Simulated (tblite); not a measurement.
# Run report: C₄H₁₁NOSi₂, geometry relaxation (part 1 of 4)

C₄H₁₁NOSi₂, SMILES CC(=O)N[SiH]1C[SiH2]C1, computed with GFN2-xTB geometry optimisation, gas phase (tblite 0.8.0).

It belongs to a series of runs on one base structure; here: H on Si replaced by NHCOCH3.

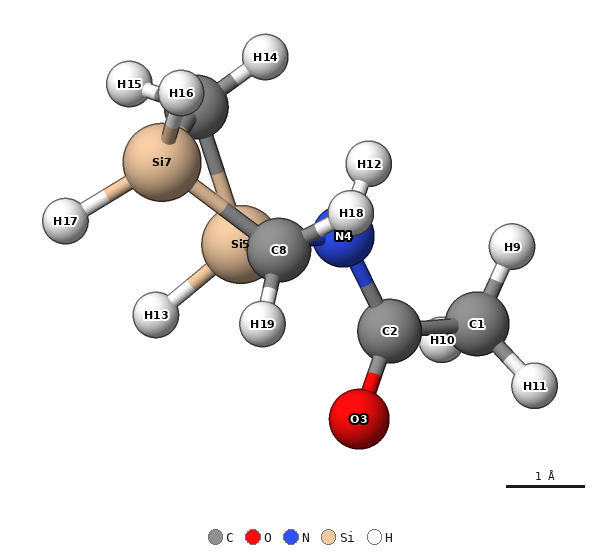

The starting structure (ball-and-stick view, seen at a tilt; atoms are numbered from 1 in the order of the input).

Input file:
```
{"job": {"kind": "relax", "xc": "GFN2-xTB", "basis": "xTB"}, "charge": 0, "multiplicity": 1}
C      3.525100     0.023800     0.305400
C      2.158100    -0.513800    -0.019400
O      1.975000    -1.759300    -0.203100
N      1.073300     0.416700    -0.094400
Si    -0.553900    -0.220500    -0.454600
C     -1.750000     1.245700    -0.489600
Si    -3.022000    -0.020500     0.068200
C     -1.553900    -0.818100     0.969400
H      3.492000     1.015900     0.753200
H      4.050500     0.104400    -0.658500
H      4.046400    -0.717800     0.943900
H      1.211300     1.433700     0.075200
H     -0.694200    -1.098500    -1.591700
H     -1.444700     1.942400     0.297200
H     -1.901300     1.629100    -1.502100
H     -4.004500     0.470800     1.026000
H     -3.477000    -0.851500    -1.032700
H     -1.396800    -0.376200     1.946600
H     -1.743200    -1.897000     0.993600
```

The first line tells a small driver script what to run in tblite; the rest is the geometry in Å.

Launch command:
```bash
OMP_NUM_THREADS=1 python <driver script> task.json out
```

Output:
```
step      E/eV     max force
  0    -668.94998    4.345
  1    -669.29021    3.515
  2    -669.46459    0.997
  3    -669.57307    0.776
  4    -669.63869    0.729
  5    -669.68903    0.591
  6    -669.71937    0.370
  7    -669.73828    0.325
  8    -669.75196    0.267
  9    -669.76436    0.254
 10    -669.77595    0.273
 11    -669.78567    0.261
 12    -669.79411    0.236
 13    -669.80290    0.244
 14    -669.81149    0.222
 15    -669.81785    0.156
 16    -669.82180    0.129
 17    -669.82451    0.138
 18    -669.82690    0.141
 19    -669.82970    0.141
 20    -669.83361    0.193
 21    -669.83963    0.225
 22    -669.84832    0.308
 23    -669.85780    0.305
 24    -669.86542    0.205
 25    -669.87154    0.176
 26    -669.87684    0.198
 27    -669.88174    0.168
 28    -669.88642    0.157
 29    -669.89080    0.159
 30    -669.89518    0.175
 31    -669.89947    0.189
 32    -669.90272    0.127
 33    -669.90465    0.084
 34    -669.90593    0.085
 35    -669.90712    0.087
 36    -669.90838    0.101
 37    -669.90959    0.090
 38    -669.91066    0.094
 39    -669.91166    0.111
 40    -669.91261    0.093
 41    -669.91339    0.064
 42    -669.91405    0.051
 43    -669.91472    0.081
 44    -669.91568    0.092
 45    -669.91674    0.098
 46    -669.91795    0.104
 47    -669.91917    0.098
 48    -669.92044    0.112
 49    -669.92163    0.088
 50    -669.92258    0.077
 51    -669.92331    0.066
 52    -669.92414    0.078
 53    -669.92538    0.117
 54    -669.92717    0.149
 55    -669.92919    0.138
 56    -669.93082    0.085
 57    -669.93198    0.088
 58    -669.93319    0.088
 59    -669.93462    0.145
 60    -669.93601    0.159
 61    -669.93740    0.105
 62    -669.93879    0.065
 63    -669.93956    0.087
 64    -669.94128    0.118
 65    -669.94285    0.126
 66    -669.94445    0.094
 67    -669.94558    0.072
 68    -669.94644    0.076
 69    -669.94719    0.086
 70    -669.94799    0.076
 71    -669.94878    0.063
 72    -669.94945    0.057
 73    -669.95007    0.057
 74    -669.95074    0.058
 75    -669.95159    0.074
 76    -669.95253    0.101
 77    -669.95348    0.083
 78    -669.95412    0.064
 79    -669.95453    0.068
 80    -669.95496    0.064
 81    -669.95556    0.077
 82    -669.95636    0.097
 83    -669.95705    0.061
 84    -669.95758    0.058
 85    -669.95804    0.058
 86    -669.95866    0.082
 87    -669.95918    0.066
 88    -669.95969    0.058
 89    -669.96011    0.037
 90    -669.96043    0.045
 91    -669.96070    0.040
 92    -669.96096    0.035
 93    -669.96139    0.047
 94    -669.96167    0.044
 95    -669.96206    0.040
 96    -669.96238    0.035
 97    -669.96284    0.053
 98    -669.96342    0.063
 99    -669.96405    0.060
100    -669.96460    0.047
101    -669.96512    0.048
102    -669.96570    0.083
103    -669.96643    0.099
104    -669.96731    0.060
105    -669.96796    0.040
106    -669.96812    0.042
107    -669.96831    0.035
108    -669.96850    0.027
109    -669.96862    0.022
110    -669.96876    0.020
111    -669.96888    0.020
112    -669.96893    0.015
113    -669.96898    0.014
114    -669.96902    0.013
115    -669.96905    0.013
116    -669.96909    0.015
117    -669.96914    0.015
118    -669.96919    0.014
119    -669.96924    0.017
120    -669.96932    0.020
121    -669.96942    0.021
122    -669.96952    0.025
123    -669.96962    0.024
124    -669.96970    0.018
125    -669.96977    0.022
126    -669.96983    0.019
127    -669.96989    0.014
128    -669.96994    0.020
129    -669.96999    0.024
130    -669.97007    0.023
131    -669.97014    0.016
132    -669.97019    0.013
133    -669.97022    0.012
134    -669.97024    0.012
135    -669.97026    0.010
136    -669.97028    0.012
137    -669.97031    0.012
138    -669.97033    0.008
```

Trajectory as extended XYZ (Å, eV, eV/Å), 43 of the 139 frames kept, from step=0 to step=138:
```
19
Properties=species:S:1:pos:R:3:forces:R:3 step=0 energy=-668.94998
C     3.5251    0.0238    0.3054    0.0180  -0.2360  -0.2700
C     2.1581   -0.5138   -0.0194   -2.1860  -1.7890  -0.2810
O     1.9750   -1.7593   -0.2031    0.0220   4.3220   0.4490
N     1.0733    0.4167   -0.0944    1.4290  -1.5340  -0.0440
Si   -0.5539   -0.2205   -0.4546    2.2420   0.5890  -0.0860
C    -1.7500    1.2457   -0.4896    0.2470   0.0060  -1.0530
Si   -3.0220   -0.0205    0.0682   -0.6720   0.5510   0.8130
C    -1.5539   -0.8181    0.9694   -1.2330  -1.5490   0.4510
H     3.4920    1.0159    0.7532    0.0050  -0.2040   0.1090
H     4.0505    0.1044   -0.6585    0.0350  -0.0760   0.3590
H     4.0464   -0.7178    0.9439   -0.2470   0.6040  -0.3990
H     1.2113    1.4337    0.0752    0.2250  -1.3790  -0.2150
H    -0.6942   -1.0985   -1.5917    0.2910  -0.0940  -0.2830
H    -1.4447    1.9424    0.2972   -0.4540   0.2080  -0.7020
H    -1.9013    1.6291   -1.5021    0.0650   0.7120   0.6460
H    -4.0045    0.4708    1.0260   -0.2940  -0.0110  -0.1240
H    -3.4770   -0.8515   -1.0327   -0.2080   0.0280  -0.0120
H    -1.3968   -0.3762    1.9466    0.1530  -0.3600  -0.0290
H    -1.7432   -1.8970    0.9936    0.5630   0.2140   0.6700
19
Properties=species:S:1:pos:R:3:forces:R:3 step=3 energy=-669.57307
C     3.5097    0.0238    0.2937    0.1270   0.2000   0.0360
C     2.1296   -0.4936   -0.0085    0.3300  -0.6990  -0.0720
O     1.9450   -1.6819   -0.2024   -0.3550   0.3310   0.0160
N     1.1138    0.3793   -0.0970   -0.2370  -0.1520  -0.0840
Si   -0.4829   -0.2092   -0.4457   -0.4090  -0.5240   0.1100
C    -1.7301    1.2296   -0.5195    0.1610  -0.1750  -0.1950
Si   -3.0401    0.0006    0.0953   -0.0170   0.0650  -0.0870
C    -1.5947   -0.8513    0.9690    0.1520  -0.1930  -0.1620
H     3.4925    1.0028    0.7583   -0.0060   0.0810   0.1140
H     4.0537    0.1000   -0.6458    0.0410  -0.0190  -0.0420
H     4.0354   -0.6917    0.9270   -0.0870   0.0990  -0.0660
H     1.2298    1.3569    0.0641    0.4110   0.3720   0.0800
H    -0.6728   -1.0975   -1.6010    0.4250   0.1870   0.0720
H    -1.4713    1.9536    0.2543   -0.2560   0.1810  -0.4010
H    -1.9002    1.6758   -1.4856    0.0360   0.4540   0.0460
H    -4.0314    0.4759    1.0268   -0.4470   0.1550   0.0870
H    -3.4879   -0.8440   -1.0262   -0.1340   0.2340   0.2470
H    -1.3902   -0.4015    1.9418    0.0220  -0.3470  -0.1230
H    -1.7176   -1.9183    1.0336    0.2420  -0.2510   0.4220
19
Properties=species:S:1:pos:R:3:forces:R:3 step=7 energy=-669.73828
C     3.5122    0.0381    0.2880   -0.1400  -0.1400  -0.0300
C     2.1302   -0.5074   -0.0143   -0.1270   0.1740  -0.0270
O     1.8937   -1.6814   -0.2051    0.0840  -0.1160   0.0460
N     1.1146    0.3769   -0.0983    0.0330   0.0750   0.0730
Si   -0.4872   -0.2522   -0.4268    0.0940   0.2850  -0.0580
C    -1.7170    1.2123   -0.5538   -0.1680   0.0770   0.0810
Si   -3.0504    0.0226    0.1129    0.0180  -0.0370   0.1500
C    -1.6017   -0.8992    0.9594   -0.0790  -0.0370   0.0560
H     3.4887    1.0128    0.7742   -0.0670  -0.1010  -0.1130
H     4.0631    0.1016   -0.6497   -0.0150   0.0870   0.0220
H     4.0298   -0.6753    0.9216    0.0550  -0.0250   0.0540
H     1.2887    1.3545    0.0650    0.0620   0.0360  -0.0220
H    -0.5981   -1.0829   -1.6107    0.2830  -0.0610  -0.1480
H    -1.5113    1.9800    0.1873    0.0750   0.0280   0.0820
H    -1.8914    1.7447   -1.4805    0.0330  -0.1810  -0.1600
H    -4.0942    0.4962    1.0267    0.0230   0.0220  -0.1390
H    -3.5207   -0.8099   -0.9927   -0.2020   0.0750   0.0570
H    -1.3818   -0.4565    1.9254    0.0640  -0.0020   0.0810
H    -1.6771   -1.9658    1.1040   -0.0260  -0.1620  -0.0050
19
Properties=species:S:1:pos:R:3:forces:R:3 step=10 energy=-669.77595
C     3.5026    0.0260    0.2837    0.0350   0.0410   0.0050
C     2.1156   -0.5099   -0.0217    0.1930  -0.0220   0.1480
O     1.8909   -1.6909   -0.1980   -0.1130   0.2420   0.0070
N     1.1138    0.3919   -0.0885   -0.0130  -0.0700  -0.0050
Si   -0.4895   -0.2354   -0.4316   -0.0440  -0.0220  -0.0360
C    -1.7360    1.2206   -0.5535    0.1000  -0.0560   0.0620
Si   -3.0511    0.0209    0.1339   -0.0020  -0.0840  -0.0490
C    -1.6049   -0.9217    0.9647    0.1230   0.0990  -0.0700
H     3.4764    1.0046    0.7640   -0.0800  -0.1010  -0.0470
H     4.0624    0.1137   -0.6490   -0.0670  -0.0330   0.0430
H     4.0344   -0.6759    0.9270   -0.0920   0.0290  -0.0980
H     1.3161    1.3695    0.0635    0.0010  -0.1360  -0.0410
H    -0.5315   -1.0816   -1.6288    0.1970   0.1480   0.1180
H    -1.5120    1.9925    0.1801    0.0070   0.0210   0.0080
H    -1.8848    1.7338   -1.4994   -0.0730  -0.2050   0.0200
H    -4.1113    0.5075    1.0083   -0.0360   0.0740   0.0280
H    -3.5608   -0.7873   -0.9725   -0.1360   0.0360   0.0390
H    -1.3709   -0.4745    1.9298    0.0310  -0.0410  -0.0090
H    -1.6694   -1.9944    1.1205   -0.0320   0.0820  -0.1210
19
Properties=species:S:1:pos:R:3:forces:R:3 step=13 energy=-669.80290
C     3.4989    0.0205    0.2806    0.0310   0.0540   0.0120
C     2.1182   -0.5053   -0.0102   -0.1540  -0.0530  -0.0590
O     1.8746   -1.6790   -0.1915   -0.0510  -0.1690   0.0230
N     1.1156    0.3939   -0.0799    0.0400   0.0240   0.0370
Si   -0.4875   -0.2232   -0.4365    0.1340  -0.1200   0.1390
C    -1.7391    1.2190   -0.5451    0.0440  -0.0900  -0.0050
Si   -3.0528    0.0121    0.1472   -0.0270   0.0930  -0.0030
C    -1.5940   -0.9279    0.9606    0.0050   0.0110  -0.0270
H     3.4560    0.9913    0.7535    0.0010   0.1990   0.1420
H     4.0546    0.1181   -0.6470    0.0200  -0.0580  -0.1280
H     4.0286   -0.6761    0.9206    0.0330  -0.0900   0.0210
H     1.3355    1.3648    0.0565   -0.0430   0.1040   0.0030
H    -0.4525   -1.0615   -1.6298    0.0730   0.0750   0.0050
H    -1.5117    2.0044    0.1750   -0.0430  -0.0080  -0.0860
H    -1.8909    1.6946   -1.5098   -0.0910  -0.0890   0.0900
H    -4.1260    0.5259    0.9967    0.0500   0.0400   0.0540
H    -3.6123   -0.7667   -0.9533   -0.0670  -0.0290  -0.0080
H    -1.3572   -0.4932    1.9318    0.0280  -0.0190  -0.0500
H    -1.6676   -2.0026    1.1131    0.0170   0.1260  -0.1580
19
Properties=species:S:1:pos:R:3:forces:R:3 step=16 energy=-669.82180
C     3.4977    0.0230    0.2796   -0.0520  -0.0400  -0.0040
C     2.1117   -0.5098   -0.0056    0.0270   0.0290  -0.0120
O     1.8542   -1.6826   -0.1823    0.0210  -0.0170   0.0650
N     1.1210    0.3993   -0.0682    0.0350   0.0610   0.0580
Si   -0.4722   -0.2277   -0.4250    0.0460   0.0310   0.0050
C    -1.7344    1.2047   -0.5384   -0.0250  -0.0350  -0.0410
Si   -3.0575    0.0148    0.1548   -0.0250   0.0360   0.0040
C    -1.5865   -0.9273    0.9529   -0.1270  -0.0020   0.0190
H     3.4416    0.9983    0.7598    0.0840  -0.0710  -0.0060
H     4.0481    0.1140   -0.6570   -0.0460  -0.0050   0.0390
H     4.0259   -0.6837    0.9152    0.0230   0.0400  -0.0130
H     1.3452    1.3715    0.0514   -0.0230   0.0740   0.0210
H    -0.3813   -1.0354   -1.6296   -0.0100  -0.0160  -0.0790
H    -1.5170    2.0124    0.1593   -0.0200  -0.0270  -0.0690
H    -1.9081    1.6529   -1.5084   -0.0390   0.0080  -0.0360
H    -4.1306    0.5463    0.9968    0.0930   0.0230   0.0780
H    -3.6601   -0.7534   -0.9372    0.0240  -0.0080   0.0470
H    -1.3427   -0.5100    1.9278    0.0100   0.0130   0.0120
H    -1.6646   -1.9979    1.0863    0.0040  -0.0940  -0.0880
19
Properties=species:S:1:pos:R:3:forces:R:3 step=20 energy=-669.83361
C     3.4943    0.0171    0.2798    0.1030   0.0190   0.0230
C     2.1110   -0.5057    0.0021   -0.0660   0.0420   0.1190
O     1.8459   -1.6798   -0.1609   -0.0490   0.0860   0.0250
N     1.1270    0.4129   -0.0497   -0.0940  -0.0220  -0.0130
Si   -0.4610   -0.2282   -0.4204   -0.0870  -0.0170  -0.0660
C    -1.7373    1.1911   -0.5488   -0.0360   0.0530  -0.0660
Si   -3.0641    0.0220    0.1597    0.0330  -0.0390   0.0400
C    -1.6000   -0.9309    0.9491    0.1680  -0.0550  -0.0770
H     3.4546    0.9876    0.7635    0.0260   0.0600   0.0270
H     4.0351    0.1099   -0.6578    0.0370   0.0020  -0.0820
H     4.0315   -0.6828    0.9102    0.0480  -0.0890   0.0270
H     1.3447    1.3907    0.0547    0.0160  -0.0600   0.0200
H    -0.3489   -1.0206   -1.6426   -0.0280   0.0430   0.0520
H    -1.5243    2.0101    0.1344    0.0060   0.0130  -0.0190
H    -1.9273    1.6307   -1.5190    0.0130   0.0020  -0.0910
H    -4.1095    0.5659    1.0226    0.0320   0.0440   0.0910
H    -3.6796   -0.7506   -0.9180   -0.0160  -0.0240   0.0100
H    -1.3371   -0.5206    1.9251   -0.0690  -0.1090  -0.0410
H    -1.6649   -2.0095    1.0485   -0.0370   0.0510   0.0210
19
Properties=species:S:1:pos:R:3:forces:R:3 step=23 energy=-669.85780
C     3.5060    0.0046    0.2850   -0.0260   0.0850   0.0410
C     2.1004   -0.4787    0.0552   -0.1480   0.0120  -0.0220
O     1.8071   -1.6472   -0.0961   -0.0830  -0.1620   0.0480
N     1.1205    0.4440   -0.0030   -0.0150   0.0030  -0.0150
Si   -0.4543   -0.2268   -0.4294    0.1080   0.1370  -0.0410
C    -1.7558    1.1689   -0.5936   -0.0780   0.0560   0.0180
Si   -3.0732    0.0295    0.1858    0.0500   0.0160   0.0610
C    -1.5975   -0.9565    0.9185    0.0690   0.0070  -0.0940
H     3.4962    0.9664    0.7750    0.0490   0.2830   0.1030
H     4.0073    0.1013   -0.6737    0.0490  -0.0360  -0.0670
H     4.0560   -0.6979    0.8999    0.0220  -0.1630  -0.0330
H     1.3532    1.4216    0.0681   -0.0530  -0.0410   0.0320
H    -0.2605   -0.9715   -1.6673   -0.0740  -0.0370   0.0080
H    -1.5431    2.0110    0.0598    0.0240   0.0650  -0.0340
H    -1.9723    1.5753   -1.5749    0.0660  -0.0370  -0.0300
H    -4.0486    0.6299    1.1108    0.1360  -0.0760  -0.0690
H    -3.7409   -0.7439   -0.8587   -0.0720  -0.0120   0.0270
H    -1.3377   -0.5820    1.9091   -0.0100  -0.1840  -0.0360
H    -1.6725   -2.0387    0.9619   -0.0160   0.0840   0.1040
19
Properties=species:S:1:pos:R:3:forces:R:3 step=26 energy=-669.87684
C     3.5110    0.0067    0.2944   -0.0960   0.0100   0.0120
C     2.0851   -0.4654    0.0891    0.0930  -0.0560  -0.0140
O     1.7756   -1.6345   -0.0473    0.0260   0.0420   0.0730
N     1.1132    0.4628    0.0234    0.0550   0.0060  -0.0250
Si   -0.4462   -0.2107   -0.4429   -0.0190   0.0350  -0.0010
C    -1.7737    1.1625   -0.6205    0.0790   0.0180   0.0220
Si   -3.0711    0.0326    0.2038    0.0420  -0.0170  -0.1000
C    -1.5867   -0.9696    0.8882   -0.0580   0.0200   0.0190
H     3.5310    0.9775    0.7898    0.0340  -0.0910  -0.0560
H     3.9921    0.0916   -0.6847   -0.0830  -0.0030   0.1580
H     4.0697   -0.7219    0.8856   -0.1350   0.0850  -0.1180
H     1.3507    1.4379    0.0819   -0.0250   0.0490   0.0370
H    -0.2212   -0.9456   -1.6803   -0.0700  -0.0460  -0.0180
H    -1.5517    2.0199    0.0094   -0.0210   0.0960  -0.0610
H    -1.9924    1.5367   -1.6148    0.0320  -0.0190   0.0270
H    -3.9915    0.6601    1.1614    0.0720  -0.0740  -0.0450
H    -3.7838   -0.7414   -0.8164   -0.0490   0.0420   0.0850
H    -1.3394   -0.6419    1.8953    0.0960  -0.0550   0.0190
H    -1.6805   -2.0481    0.9173    0.0270  -0.0410  -0.0150
```

Cost: the GFN2-xTB geometry optimisation behind this (19 atoms in its input) took 1.3 s of wall time on one thread of Arm Neoverse V1, with a peak memory of 0.18 GiB. The host was shared, so the time is rough.
